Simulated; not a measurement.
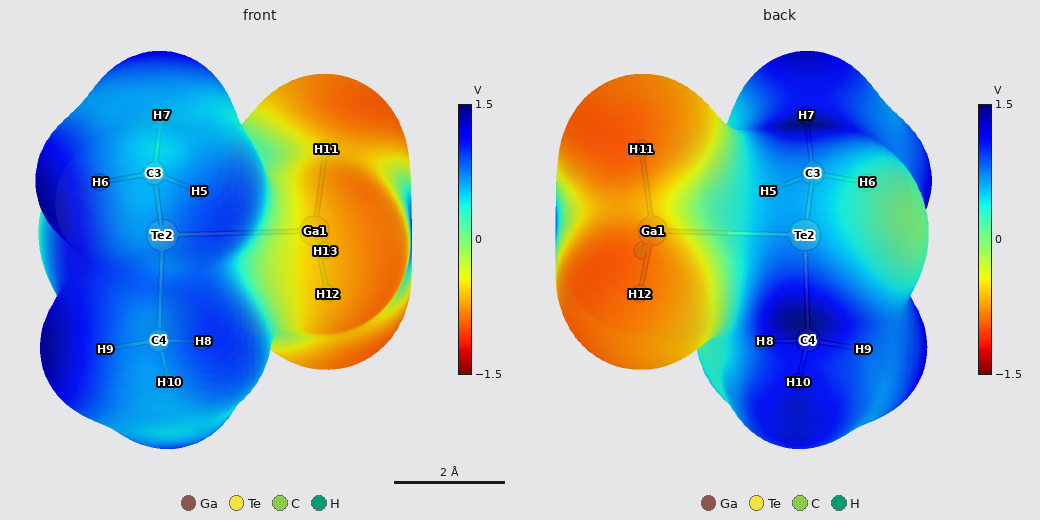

Figure 1: C2H9GaTe (Ga(TeMe2)H3). The molecular electrostatic potential painted on the density surface at 0.002 e/bohr³, seen from the front and from behind; red is negative and blue positive.

Geometry: PBE-D4/def2-SVP; core potentials replace the inner electrons of Te.

Computed with RKS PBE0-D4/def2-TZVP.

```xyz
13

Ga    0.5816    0.8513   -1.9776
Te    0.5671    0.8227    0.8145
C     1.0493   -1.2859    0.9670
C    -1.5749    0.5137    0.9467
H     0.5008   -1.8163    0.1669
H     0.7756   -1.6590    1.9704
H     2.1390   -1.3816    0.8050
H    -1.8636   -0.2022    0.1552
H    -1.8364    0.1402    1.9533
H    -2.0539    1.4931    0.7624
H     2.1478    0.7826   -2.2308
H    -0.1672    2.2340   -2.2053
H    -0.2653   -0.4926   -2.1278
```

> Which sites attract a positive test charge, and which a negative one?

A positive charge is drawn to the negative regions and a negative charge to the positive ones. The most negative region (about −1.0 V) lies over H11 and H12, the most positive (about +1.4 V) over Te2, H6 and H9.

Timing: the PBE0-D4/def2-TZVP single point behind this (13 atoms in its input) needed 6 s on 2 threads of AMD EPYC 7R13. The command was `dft run in.yaml --threads 2 --pin off --events-out ev --progress --plain --max-ram 32768MiB --backend cpu`. The host was shared, so the time is rough. The program was a development build.
